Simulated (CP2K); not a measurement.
# AM1 run of C2H6O2Si (SMILES C[Si]1(O)CO1)

Aim: the vertical electron affinity of C2H6O2Si at AM1, from 2 runs. 

The calculation is run with CP2K 2026.2.

4 further runs of the same task are left out: 1 that didn't finish, 3 set aside as unsound or not needed.

### 1 Starting point

C2H6O2Si: 11 atoms, total charge 0, spin state singlet. SMILES: `C[Si]1(O)CO1`. Geometry: relaxed at GFN2-xTB. This is one conformer, not always the lowest.

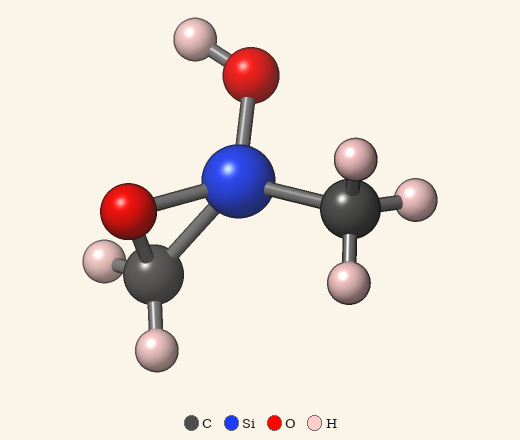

The structure, seen from a chosen angle (carbon dark grey, silicon blue, oxygen red, hydrogen pink).

### 2 Energy and gradient at AM1

molecule.xyz reads:

```xyz
11

C     -1.599220    -0.603750     0.002860
Si     0.156850    -0.009270     0.302590
O      0.725220    -0.693170     1.659290
C      1.265530     0.656170    -1.012480
O      0.611130     1.543000    -0.012200
H     -1.965950    -0.270400    -0.961550
H     -2.264470    -0.218970     0.769260
H     -1.646900    -1.686180     0.034660
H      1.451810    -0.296420     2.136070
H      2.341390     0.691140    -0.907830
H      0.924630     0.887860    -2.010660
```

qs.inp reads:

```
&GLOBAL
  PROJECT qs
  RUN_TYPE ENERGY_FORCE
  PRINT_LEVEL MEDIUM
&END GLOBAL

&FORCE_EVAL
  METHOD Quickstep
  &DFT
    CHARGE 0
    MULTIPLICITY 1
    # Quickstep
    &QS
      METHOD AM1
      EPS_DEFAULT 1.0E-10
      &SE
        &COULOMB
          CUTOFF [angstrom] 50
          RC_RANGE [angstrom] 0
        &END COULOMB
        &EXCHANGE
          CUTOFF [angstrom] 50
          RC_RANGE [angstrom] 0
        &END EXCHANGE
      &END SE
    &END QS
    &POISSON
      PERIODIC NONE
      POISSON_SOLVER ANALYTIC
    &END POISSON
    &SCF
      SCF_GUESS ATOMIC
      EPS_SCF 1.0E-07
      MAX_SCF 100
      ADDED_MOS 2
      &DIAGONALIZATION
        ALGORITHM STANDARD
      &END DIAGONALIZATION
      &MIXING
        METHOD DIRECT_P_MIXING
        ALPHA 0.4
      &END MIXING
    &END SCF
    # extra output
    &PRINT
      &MOMENTS
        PERIODIC F
        REFERENCE COM
        MAX_MOMENT 1
      &END MOMENTS
      &MO ON
        ENERGIES T
        OCCUPATION_NUMBERS T
        NDIGITS 6
        &EACH
          QS_SCF 0
        &END EACH
        ADD_LAST NUMERIC
      &END MO
      &HIRSHFELD OFF
      &END HIRSHFELD
    &END PRINT
  &END DFT
  &SUBSYS
    &CELL
      ABC [angstrom] 20.6 19.2 20.1
      PERIODIC NONE
    &END CELL
    &TOPOLOGY
      COORD_FILE_NAME molecule.xyz
      COORD_FILE_FORMAT XYZ
      &CENTER_COORDINATES
      &END CENTER_COORDINATES
    &END TOPOLOGY
  &END SUBSYS
  # extra output
  &PRINT
    &FORCES ON
    &END FORCES
  &END PRINT
&END FORCE_EVAL
```

On the command line:

```
$ OMP_NUM_THREADS=1 cp2k.psmp -i qs.inp -o qs.out
```

What it wrote:

```text
CP2K| version string:                                       CP2K version 2026.2
[...]
 GLOBAL| Method name                                                        CP2K
[...]
 GLOBAL| Run type                                                   ENERGY_FORCE
[...]
                             - Atoms:                                         11
[...]
                             - Spherical basis functions:                     26
[...]
 Number of electrons:                                                         30
[...]
     1 P_Mix/Diag. 0.40E+00    0.0     0.85325314       -31.6771799828 -3.17E+01
[...]
    22 DIIS/Diag.  0.46E-07    0.0     0.00000007       -39.0817917025  2.84E-14
  *** SCF run converged in    22 steps ***
  Core-core repulsion energy [eV]:                           2181.84017856140690
  Core Hamiltonian energy [eV]:                             -1751.84015825172787
  Two-electron integral energy [eV]:                        -2986.93931225610095
  Electronic energy [eV]:                                   -3245.30981437977835
  Total energy [eV]:                                        -1063.46963581837167
  Atomic reference energy [eV]:                              1059.45373249875138
  Heat of formation [kcal/mol]:                               -92.60893792777620
[...]
 SE_DIPOLE| Moment [Debye]          0.10990461       1.64618352      -0.15788317
 SE_DIPOLE| Derivative [a.u.]       0.00000000       0.00000000       0.00000000
 ENERGY| Total FORCE_EVAL ( QS ) energy [hartree]            -39.081791702487820
 FORCES| Atomic forces [hartree/bohr]
 FORCES|   Atom     x               y               z               |f|
 FORCES|      1  4.06504449E-02  1.12680495E-02  5.22913338E-03   4.25061342E-02
 FORCES|      2 -7.66882424E-02 -5.32293193E-02 -6.58680173E-02   1.14249913E-01
 FORCES|      3  3.56577084E-02 -3.43517275E-02  7.44914312E-02   8.94454396E-02
 FORCES|      4 -3.11141641E-02  2.31342384E-03  4.35476660E-02   5.35709095E-02
 FORCES|      5  4.20646940E-02  7.62096234E-02 -3.82742364E-02   9.50908111E-02
 FORCES|      6 -6.58566580E-03  6.70725049E-03 -1.89565814E-02   2.11591631E-02
 FORCES|      7 -1.19119227E-02  8.03532653E-03  1.51964097E-02   2.09139007E-02
 FORCES|      8 -1.00720191E-03 -2.18359884E-02  5.02161343E-04   2.18649722E-02
 FORCES|      9 -2.03805351E-03 -2.85187236E-03 -1.42777655E-03   3.78488889E-03
 FORCES|     10  1.49699538E-02  2.55365232E-03  4.53110137E-04   1.51929578E-02
 FORCES|     11 -3.99755070E-03  5.18158143E-03 -1.48933000E-02   1.62677467E-02
 FORCES| Sum    -3.74700271E-16 -1.41379963E-15  1.58206781E-15
 FORCES| Total atomic force                                       2.15456916E-15
[...]
```

It took 0.88 s on 1 thread of Intel Xeon 6975P-C (Granite Rapids), shared host; peak memory 0.18 GiB.

### 3 The doublet anion, same level

molecule.xyz is that of step 2.

gas.inp reads:

```
&GLOBAL
   PROJECT_NAME gas
   RUN_TYPE ENERGY_FORCE
   PRINT_LEVEL MEDIUM
&END

&FORCE_EVAL
   METHOD QUICKSTEP
   &DFT
      CHARGE -1
      MULTIPLICITY 2
      UNRESTRICTED_KOHN_SHAM T
      &QS
         METHOD AM1
         EPS_DEFAULT 1.0E-10
         &SE
            &COULOMB
               CUTOFF [angstrom] 50
               RC_RANGE [angstrom] 0
            &END
            &EXCHANGE
               CUTOFF [angstrom] 50
               RC_RANGE [angstrom] 0
            &END
         &END
      &END
      &POISSON
         PERIODIC NONE
         POISSON_SOLVER ANALYTIC
      &END
      &SCF
         SCF_GUESS ATOMIC
         EPS_SCF 1.0E-07
         MAX_SCF 50
         &OT
            MINIMIZER DIIS
            PRECONDITIONER FULL_SINGLE_INVERSE
         &END
         &OUTER_SCF
            EPS_SCF 1.0E-07
            MAX_SCF 8
         &END
      &END
      &PRINT
         &MOMENTS
            PERIODIC F
            REFERENCE COM
            MAX_MOMENT 1
         &END
         &MO_CUBES
            NLUMO 5
            NHOMO -1
            WRITE_CUBE F
         &END
         &HIRSHFELD OFF
         &END
      &END
   &END
   &SUBSYS
      &CELL
         ABC 20.6 19.2 20.1
         PERIODIC NONE
      &END
      &TOPOLOGY
         COORD_FILE_NAME molecule.xyz
         COORD_FILE_FORMAT XYZ
         &CENTER_COORDINATES
         &END
      &END
   &END
   &PRINT
      &FORCES ON
      &END
   &END
&END
```

On the command line:

```
$ OMP_NUM_THREADS=1 cp2k.psmp -i gas.inp -o gas.out
```

What it wrote, shortened:

```text
CP2K| version string:                                       CP2K version 2026.2
[...]
 GLOBAL| Method name                                                        CP2K
[...]
 GLOBAL| Run type                                                   ENERGY_FORCE
[...]
                             - Atoms:                                         11
[...]
                             - Spherical basis functions:                     26
[...]
 Number of electrons:                                                         16
[...]
     1 OT DIIS     0.80E-01    0.0     0.13532632       -33.1640148205 -3.32E+01
[...]
    11 OT DIIS     0.80E-01    0.0     0.00000009       -39.0730061410 -7.09E-12
  *** SCF run converged in    11 steps ***
  Core-core repulsion energy [eV]:                           2181.84017856140690
  Core Hamiltonian energy [eV]:                             -1771.85021482561547
  Two-electron integral energy [eV]:                        -2946.44106453821541
  Electronic energy [eV]:                                   -3245.07074709472317
  Total energy [eV]:                                        -1063.23056853331627
  Atomic reference energy [eV]:                              1059.45373249875138
  Heat of formation [kcal/mol]:                               -87.09591492891997
[...]
 SE_DIPOLE| Moment [Debye]          0.89338173       0.34905612      -1.39237926
 SE_DIPOLE| Derivative [a.u.]       0.00000000       0.00000000       0.00000000
 *** WARNING in qs_scf_post_se.F:140 :: Printing of MO cube files not ***
 *** implemented for Semi-Empirical method.                           ***
 ENERGY| Total FORCE_EVAL ( QS ) energy [hartree]            -39.073006141038036
[...]
```

Run time: 2 s. Hardware: 1 thread of Intel Xeon 6975P-C (Granite Rapids), shared host; peak memory 0.18 GiB.

### 4 What came out

Level: AM1.

| quantity | value |
| --- | --- |
| singlet C2H6O2Si: total energy | -39.08179 Eh |
| singlet C2H6O2Si: dipole moment | 1.66 D |
| singlet C2H6O2Si: HOMO energy | -9.75 eV |
| singlet C2H6O2Si: LUMO energy | 0.55 eV |
| singlet C2H6O2Si: HOMO–LUMO gap | 10.30 eV |
| singlet C2H6O2Si: heat of formation at this unrelaxed shape | -92.6 kcal/mol |
| singlet C2H6O2Si: largest force on an atom | 5.875 eV/Å |
| doublet anion: total energy | -39.07301 Eh |
| doublet anion: heat of formation at this unrelaxed shape | -87.1 kcal/mol |
| doublet anion: largest force on an atom | 6.829 eV/Å |
| vertical electron affinity (to the doublet anion) | -0.239 eV |

What this shows: The anion lies 0.24 eV (23.1 kJ/mol) above the neutral: the electron isn't bound at this level. The largest force (singlet C2H6O2Si) is 5.87 eV/Å: the shape isn't a stationary point for this species at this level.
